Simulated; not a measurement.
# P on Al(111): the work function

The potential energy of an electron, averaged over planes parallel to the surface, for a clean slab of Al(111) and one with P on its upper face (PBE). Zero is each slab's Fermi level.

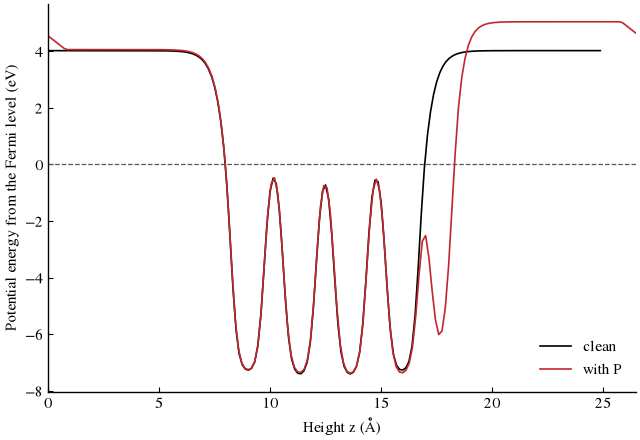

There is one P atom to 14.2 Å² of surface. P raises the work function of the covered face from 4.02 to 5.04 eV; the bare lower face of the same slab stays at 4.06 eV. A rise means that the layer carries a dipole with its negative end outwards, of 0.08 e Å for each adsorbate. The slopes at the cell's edges are the counter-step of the dipole correction.

Unless a measurement is named, the values are calculated.

Measured cost of the runs behind these results (PBE, cutoff 420 eV), all on 2 threads of Arm Neoverse V1, shared host:

| run | formula | atoms | k-mesh | wall time |
| --- | --- | --- | --- | --- |
| relaxation of atoms | Al | 4 | 12×12×1 | 6.1 s |
| relaxation of atoms and DOS | Al8P | 18 | 6×6×1 | 1.7 min |
